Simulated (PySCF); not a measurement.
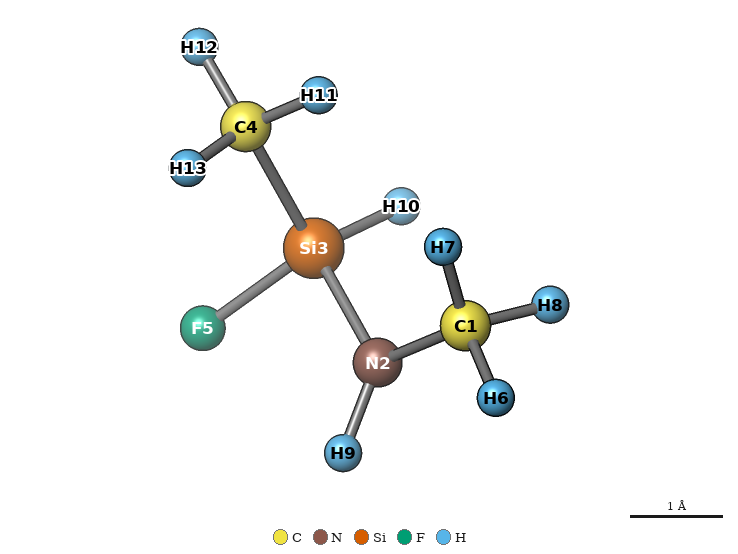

Orthographic view. Distant atoms are faded towards the background colour. Geometry: a frame of a GFN2-xTB molecular-dynamics simulation, not a minimum.

Give the geometry as a Z-matrix, atoms in numerical order, with these reference atoms: 2 to 1; 3 to 2, 1; 4 to 3, 2, 1; 5 to 3, 2, 1; 6 to 1, 2, 3; 7 to 1, 6, 2; 8 to 1, 7, 6; 9 to 2, 1, 7; 10 to 3, 5, 2; 11 to 4, 3, 10; 12 to 4, 11, 7; 13 to 4, 11, 12.

```
C  
N    1   1.513
Si   2   1.726   1   118.0
C    3   1.886   2   109.8   1   -50.8
F    3   1.627   2    97.7   1  -163.8
H    1   1.117   2   117.9   3   171.0
H    1   1.061   6   107.1   2   135.0
H    1   1.076   7   105.9   6  -107.4
H    2   1.076   1   109.7   7  -119.6
H    3   1.458   5   112.7   2   115.8
H    4   1.031   3   104.4  10   -66.2
H    4   1.090  11   107.6   7  -177.4
H    4   1.107  11   101.2  12  -114.8
```

Run time: the PBE0/pcSseg-1 NMR shielding run behind this (13 atoms in its input) took 28 s on one thread (processor not recorded).
